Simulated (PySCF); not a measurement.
Geometry relaxation of C7H6O3Ru (part 2 of 2)

C7H6O3Ru (RuCp(CO)2(OH)), SMILES [O+]#[C-]->[Ru+]1234([OH])(<-[C-]#[O+])<-[cH]5[cH]->1[cH]->2[cH-]->3[cH]->45; PBE0-D3(BJ)/def2-SVP geometry optimisation, gas phase (PySCF 2.14.0). It belongs to a series of runs on one base structure; here: ligand: Me to OH.

Geometry of the input (Å):
```
Ru 0.1159  -0.0233  -0.6409
C  0.6497  -0.9780  1.2491
C  -0.8114  -0.9756  1.1852
C  -1.1046  0.3728  1.1916
C  -0.0684  1.1979  1.2542
C  1.0805  0.4054  1.3268
H  1.3193  -1.8363  1.4297
H  -1.3306  -1.8332  1.2266
H  -2.2371  0.7015  1.3728
H  -0.0877  2.2772  1.5000
H  2.0748  0.7184  1.5631
C  1.5700  0.0142  -1.7100
O  2.4199  0.0224  -2.3933
C  -0.8255  1.2146  -1.8114
O  -1.3188  1.9037  -2.5354
O  -0.7681  -1.5768  -1.5803
H  -0.7063  -1.6054  -2.5676
```

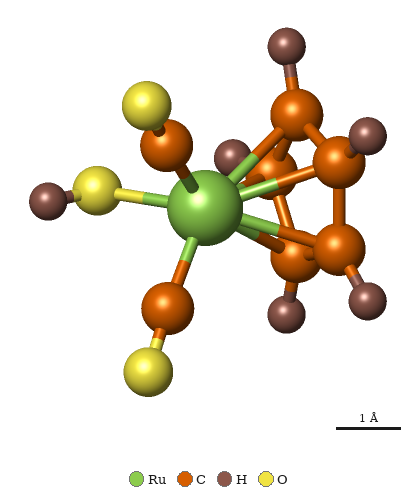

*The geometry at step 16 of the log (ball-and-stick view, seen at a tilt).*

**Trajectory as extended XYZ, continued**
```
17
Properties=species:S:1:pos:R:3:forces:R:3 step=11 energy=-16056.66362
Ru   -0.0118    0.0161   -0.6233    0.0757  -0.0401  -0.0229
C     0.8008   -0.9495    1.2527   -0.0248   0.0056   0.0029
C    -0.6146   -1.0718    1.2920    0.0193   0.0077   0.0379
C    -1.1923    0.2202    1.3081    0.0383   0.0248   0.0095
C    -0.1137    1.1764    1.2790   -0.0601  -0.0167   0.0343
C     1.1080    0.4551    1.2518   -0.0104   0.0046   0.0209
H     1.5170   -1.7684    1.2418   -0.0025  -0.0015  -0.0016
H    -1.1674   -2.0072    1.2238    0.0025  -0.0107  -0.0212
H    -2.2556    0.4487    1.3470    0.0032  -0.0033  -0.0125
H    -0.2150    2.2597    1.3228   -0.0080   0.0003  -0.0192
H     2.1061    0.8912    1.2578    0.0007   0.0007  -0.0143
C     1.4852    0.0556   -1.7093    0.1429  -0.0008  -0.0923
O     2.4574    0.1068   -2.3194   -0.1382  -0.0058   0.0686
C    -0.9006    1.2323   -1.7061   -0.0396   0.0548   0.0075
O    -1.4504    2.0279   -2.3240    0.0204  -0.0493   0.0220
O    -0.8151   -1.5961   -1.5394   -0.0106   0.0397  -0.0234
H    -0.7667   -1.4975   -2.4951   -0.0087  -0.0100   0.0039
17
Properties=species:S:1:pos:R:3:forces:R:3 step=12 energy=-16056.66512
Ru   -0.0190    0.0196   -0.6215    0.0859  -0.0440  -0.0713
C     0.8416   -0.9379    1.2383   -0.0514  -0.0072   0.0212
C    -0.5682   -1.1043    1.2898    0.0004   0.0294   0.0177
C    -1.1868    0.1693    1.3174    0.0436   0.0583   0.0399
C    -0.1387    1.1585    1.2870   -0.0524  -0.0282   0.0582
C     1.1049    0.4763    1.2434   -0.0027   0.0280   0.0261
H     1.5825   -1.7344    1.2196   -0.0010   0.0014  -0.0130
H    -1.0968   -2.0530    1.2179    0.0183  -0.0350  -0.0169
H    -2.2555    0.3674    1.3724    0.0000  -0.0203  -0.0228
H    -0.2747    2.2375    1.3427    0.0000   0.0004  -0.0295
H     2.0879    0.9454    1.2446    0.0063  -0.0086  -0.0110
C     1.4675    0.0763   -1.7237    0.0833   0.0224  -0.0546
O     2.4312    0.1448   -2.3443   -0.0883  -0.0169   0.0416
C    -0.9174    1.2464   -1.6839   -0.0199   0.0037   0.0280
O    -1.4685    2.0484   -2.2917   -0.0058  -0.0123   0.0028
O    -0.8240   -1.5867   -1.5465   -0.0095   0.0384  -0.0207
H    -0.7948   -1.4741   -2.5013   -0.0068  -0.0097   0.0044
17
Properties=species:S:1:pos:R:3:forces:R:3 step=13 energy=-16056.66628
Ru   -0.0235    0.0239   -0.6191    0.0775  -0.0230  -0.0915
C     0.8828   -0.9252    1.2252   -0.0529  -0.0315   0.0341
C    -0.5195   -1.1379    1.2858   -0.0171   0.0475  -0.0120
C    -1.1791    0.1157    1.3272    0.0341   0.0574   0.0546
C    -0.1639    1.1372    1.2996   -0.0249  -0.0143   0.0615
C     1.1014    0.4971    1.2395   -0.0082   0.0355   0.0226
H     1.6485   -1.6976    1.1963    0.0026   0.0017  -0.0200
H    -1.0207   -2.1006    1.2049    0.0327  -0.0425  -0.0057
H    -2.2526    0.2809    1.3931   -0.0041  -0.0300  -0.0256
H    -0.3356    2.2106    1.3644    0.0061   0.0034  -0.0290
H     2.0681    0.9988    1.2362    0.0072  -0.0148  -0.0021
C     1.4494    0.1014   -1.7409   -0.0199   0.0282   0.0130
O     2.4007    0.1861   -2.3763    0.0055  -0.0175  -0.0120
C    -0.9371    1.2604   -1.6557    0.0039  -0.0461   0.0338
O    -1.4953    2.0667   -2.2502   -0.0320   0.0292  -0.0148
O    -0.8307   -1.5727   -1.5581   -0.0085   0.0201  -0.0093
H    -0.8214   -1.4454   -2.5115   -0.0021  -0.0033   0.0024
17
Properties=species:S:1:pos:R:3:forces:R:3 step=14 energy=-16056.66734
Ru   -0.0240    0.0285   -0.6176    0.0486   0.0160  -0.0672
C     0.9129   -0.9165    1.2165   -0.0327  -0.0302   0.0337
C    -0.4825   -1.1631    1.2800   -0.0353   0.0304  -0.0355
C    -1.1720    0.0748    1.3346    0.0033   0.0271   0.0430
C    -0.1823    1.1194    1.3139    0.0116  -0.0027   0.0386
C     1.0979    0.5107    1.2421    0.0016   0.0344   0.0079
H     1.6965   -1.6703    1.1770    0.0034   0.0037  -0.0177
H    -0.9598   -2.1373    1.1878    0.0300  -0.0287   0.0071
H    -2.2490    0.2133    1.4025   -0.0049  -0.0285  -0.0188
H    -0.3803    2.1881    1.3824    0.0098   0.0015  -0.0156
H     2.0526    1.0347    1.2371    0.0064  -0.0118   0.0071
C     1.4364    0.1254   -1.7554   -0.1041   0.0157   0.0698
O     2.3759    0.2193   -2.4054    0.0861  -0.0074  -0.0594
C    -0.9552    1.2705   -1.6296    0.0198  -0.0662   0.0206
O    -1.5262    2.0780   -2.2100   -0.0403   0.0471  -0.0184
O    -0.8323   -1.5576   -1.5720   -0.0063  -0.0059   0.0060
H    -0.8372   -1.4183   -2.5237    0.0030   0.0054  -0.0011
17
Properties=species:S:1:pos:R:3:forces:R:3 step=15 energy=-16056.66817
Ru   -0.0216    0.0330   -0.6176    0.0148   0.0420  -0.0140
C     0.9245   -0.9142    1.2132    0.0070  -0.0179   0.0170
C    -0.4675   -1.1753    1.2734   -0.0235   0.0030  -0.0358
C    -1.1689    0.0556    1.3377   -0.0184  -0.0066   0.0144
C    -0.1899    1.1094    1.3252    0.0257   0.0154   0.0057
C     1.0964    0.5147    1.2486   -0.0045   0.0048  -0.0067
H     1.7158   -1.6595    1.1658    0.0039   0.0008  -0.0095
H    -0.9306   -2.1559    1.1726    0.0131  -0.0043   0.0127
H    -2.2480    0.1799    1.4005   -0.0046  -0.0120  -0.0069
H    -0.3983    2.1761    1.3937    0.0057   0.0013   0.0014
H     2.0468    1.0466    1.2457    0.0000  -0.0050   0.0115
C     1.4321    0.1424   -1.7624   -0.1040  -0.0021   0.0687
O     2.3655    0.2372   -2.4209    0.0912   0.0044  -0.0596
C    -0.9672    1.2749   -1.6143    0.0151  -0.0419  -0.0014
O    -1.5514    2.0812   -2.1836   -0.0251   0.0305  -0.0087
O    -0.8282   -1.5467   -1.5834   -0.0017  -0.0215   0.0144
H    -0.8380   -1.4001   -2.5338    0.0053   0.0092  -0.0032
17
Properties=species:S:1:pos:R:3:forces:R:3 step=16 energy=-16056.66846
Ru   -0.0209    0.0366   -0.6181   -0.0039   0.0410   0.0121
C     0.9300   -0.9142    1.2096    0.0071   0.0077   0.0062
C    -0.4607   -1.1819    1.2672   -0.0074  -0.0108  -0.0220
C    -1.1683    0.0453    1.3385   -0.0136  -0.0191  -0.0018
C    -0.1941    1.1041    1.3318    0.0197   0.0013  -0.0091
C     1.0949    0.5156    1.2523    0.0014  -0.0100  -0.0102
H     1.7253   -1.6550    1.1567    0.0004   0.0007  -0.0036
H    -0.9157   -2.1660    1.1628   -0.0028   0.0080   0.0086
H    -2.2484    0.1617    1.3990   -0.0013  -0.0005  -0.0007
H    -0.4068    2.1699    1.4026    0.0024  -0.0019   0.0083
H     2.0434    1.0508    1.2530   -0.0012   0.0017   0.0084
C     1.4301    0.1541   -1.7643   -0.0418  -0.0053   0.0270
O     2.3626    0.2495   -2.4250    0.0393   0.0065  -0.0237
C    -0.9747    1.2775   -1.6079   -0.0002  -0.0109  -0.0100
O    -1.5666    2.0834   -2.1704   -0.0052   0.0048   0.0011
O    -0.8237   -1.5418   -1.5890    0.0029  -0.0193   0.0123
H    -0.8349   -1.3903   -2.5387    0.0042   0.0061  -0.0030
17
Properties=species:S:1:pos:R:3:forces:R:3 step=17 energy=-16056.66852
Ru   -0.0211    0.0409   -0.6183   -0.0121   0.0247   0.0202
C     0.9352   -0.9140    1.2047    0.0073   0.0095  -0.0044
C    -0.4541   -1.1894    1.2598    0.0111  -0.0093  -0.0042
C    -1.1682    0.0336    1.3386    0.0004  -0.0159  -0.0089
C    -0.1988    1.0974    1.3378    0.0007   0.0000  -0.0132
C     1.0931    0.5163    1.2551   -0.0019  -0.0200  -0.0064
H     1.7346   -1.6499    1.1463   -0.0008  -0.0026  -0.0002
H    -0.9023   -2.1762    1.1522   -0.0110   0.0102   0.0013
H    -2.2491    0.1425    1.3982   -0.0002   0.0080   0.0031
H    -0.4162    2.1619    1.4140   -0.0021  -0.0013   0.0097
H     2.0391    1.0557    1.2604   -0.0034   0.0040   0.0037
C     1.4284    0.1676   -1.7646    0.0236  -0.0017  -0.0161
O     2.3612    0.2662   -2.4254   -0.0178   0.0045   0.0152
C    -0.9822    1.2806   -1.6026   -0.0134   0.0122  -0.0101
O    -1.5802    2.0862   -2.1595    0.0096  -0.0144   0.0060
O    -0.8176   -1.5385   -1.5938    0.0077  -0.0088   0.0057
H    -0.8303   -1.3817   -2.5427    0.0021   0.0009  -0.0014
17
Properties=species:S:1:pos:R:3:forces:R:3 step=18 energy=-16056.66840
Ru   -0.0212    0.0470   -0.6181   -0.0163  -0.0016   0.0191
C     0.9419   -0.9148    1.1975   -0.0003   0.0142  -0.0123
C    -0.4457   -1.2002    1.2491    0.0173  -0.0117   0.0148
C    -1.1685    0.0168    1.3378    0.0071  -0.0037  -0.0112
C    -0.2064    1.0878    1.3460   -0.0136  -0.0100  -0.0123
C     1.0893    0.5160    1.2593    0.0075  -0.0137   0.0001
H     1.7467   -1.6442    1.1321   -0.0033  -0.0026   0.0032
H    -0.8863   -2.1895    1.1358   -0.0158   0.0064  -0.0077
H    -2.2505    0.1168    1.3968    0.0026   0.0107   0.0057
H    -0.4307    2.1502    1.4312   -0.0041  -0.0029   0.0083
H     2.0316    1.0617    1.2716   -0.0020   0.0057  -0.0027
C     1.4273    0.1880   -1.7634    0.0736   0.0084  -0.0476
O     2.3607    0.2938   -2.4232   -0.0622   0.0002   0.0455
C    -0.9917    1.2851   -1.5958   -0.0199   0.0251  -0.0056
O    -1.5970    2.0893   -2.1470    0.0178  -0.0247   0.0060
O    -0.8067   -1.5340   -1.6008    0.0118   0.0045  -0.0036
H    -0.8211   -1.3705   -2.5486   -0.0001  -0.0044   0.0003
17
Properties=species:S:1:pos:R:3:forces:R:3 step=19 energy=-16056.66841
Ru   -0.0211    0.0491   -0.6178   -0.0132  -0.0095   0.0108
C     0.9426   -0.9157    1.1953   -0.0015   0.0055  -0.0122
C    -0.4445   -1.2039    1.2451    0.0159  -0.0075   0.0174
C    -1.1696    0.0114    1.3367    0.0068   0.0037  -0.0074
C    -0.2095    1.0841    1.3486   -0.0135  -0.0071  -0.0080
C     1.0873    0.5150    1.2612    0.0055  -0.0069   0.0037
H     1.7488   -1.6435    1.1283   -0.0030  -0.0025   0.0030
H    -0.8842   -2.1933    1.1290   -0.0116   0.0015  -0.0095
H    -2.2517    0.1097    1.3957    0.0019   0.0082   0.0049
H    -0.4359    2.1457    1.4377   -0.0040  -0.0018   0.0057
H     2.0284    1.0628    1.2761   -0.0020   0.0035  -0.0039
C     1.4286    0.1961   -1.7611    0.0606   0.0118  -0.0373
O     2.3626    0.3061   -2.4191   -0.0517  -0.0007   0.0380
C    -0.9938    1.2865   -1.5946   -0.0132   0.0147  -0.0004
O    -1.6002    2.0896   -2.1459    0.0116  -0.0160   0.0014
O    -0.8011   -1.5327   -1.6037    0.0117   0.0076  -0.0065
H    -0.8154   -1.3676   -2.5512   -0.0002  -0.0045   0.0004
17
Properties=species:S:1:pos:R:3:forces:R:3 step=20 energy=-16056.66847
Ru   -0.0211    0.0491   -0.6176   -0.0105  -0.0044   0.0091
C     0.9425   -0.9158    1.1951   -0.0009   0.0006  -0.0097
C    -0.4447   -1.2039    1.2454    0.0124  -0.0063   0.0147
C    -1.1696    0.0115    1.3370   -0.0001  -0.0023  -0.0063
C    -0.2096    1.0840    1.3487   -0.0034  -0.0015  -0.0069
C     1.0873    0.5149    1.2611    0.0029  -0.0021   0.0042
H     1.7484   -1.6438    1.1282   -0.0021  -0.0025   0.0028
H    -0.8850   -2.1930    1.1289   -0.0089   0.0013  -0.0084
H    -2.2515    0.1104    1.3964    0.0013   0.0063   0.0041
H    -0.4361    2.1455    1.4383   -0.0028  -0.0010   0.0048
H     2.0284    1.0628    1.2757   -0.0016   0.0028  -0.0033
C     1.4288    0.1962   -1.7610    0.0122   0.0088  -0.0042
O     2.3624    0.3068   -2.4187   -0.0079   0.0029   0.0077
C    -0.9936    1.2865   -1.5947    0.0003  -0.0027   0.0024
O    -1.5991    2.0888   -2.1478   -0.0009  -0.0006  -0.0043
O    -0.8008   -1.5325   -1.6036    0.0094   0.0033  -0.0073
H    -0.8153   -1.3681   -2.5512    0.0005  -0.0026   0.0005
```

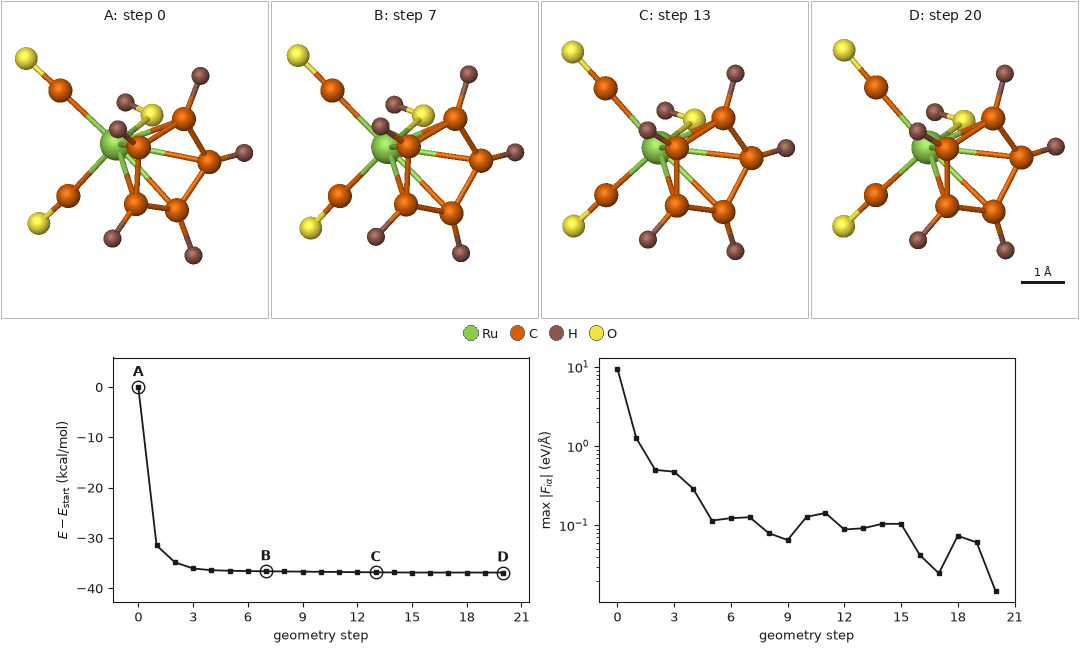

*Frames of the relaxation (ball-and-stick view, seen at a tilt) above the curves, on which the letters mark them (steps are counted from 0).*

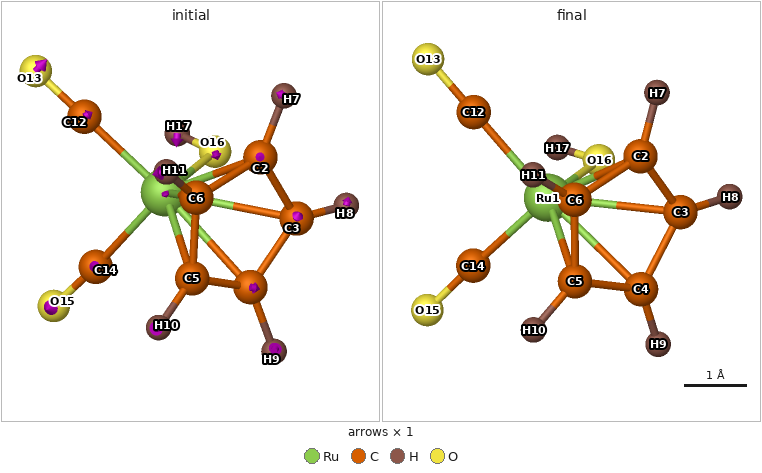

*Before (left) and after (right) the relaxation, at one scale (ball-and-stick view, seen at a tilt). The pink arrows give the displacements, at true length.*

O15 moves most after the best rigid fit: 0.31 Å. By element the largest moves are O 0.31 Å, H 0.27 Å, C 0.17 Å, Ru 0.10 Å. Distances before and after: C4–C5 1.326 → 1.439 Å, C4–H9 1.193 → 1.088 Å, Ru1–C14 1.947 → 1.852 Å, C3–H8 1.003 → 1.089 Å. Among the angles that change: Ru1–C5–H10 135.5° → 122.8°, C4–C3–H8 136.5° → 125.4°, Ru1–C4–H9 133.7° → 123.3°. After 20 geometry steps the energy has fallen by 36.8 kcal/mol. The largest force component goes from 9.5 to 0.015 eV/Å. (Atoms are counted from 1 in the order of the input.)

Cost: the PBE0-D3(BJ)/def2-SVP geometry optimisation behind this (17 atoms in its input) took 10 min on one thread of Arm Neoverse V1, with a peak memory of 0.97 GiB. The host was shared, so the time is rough.
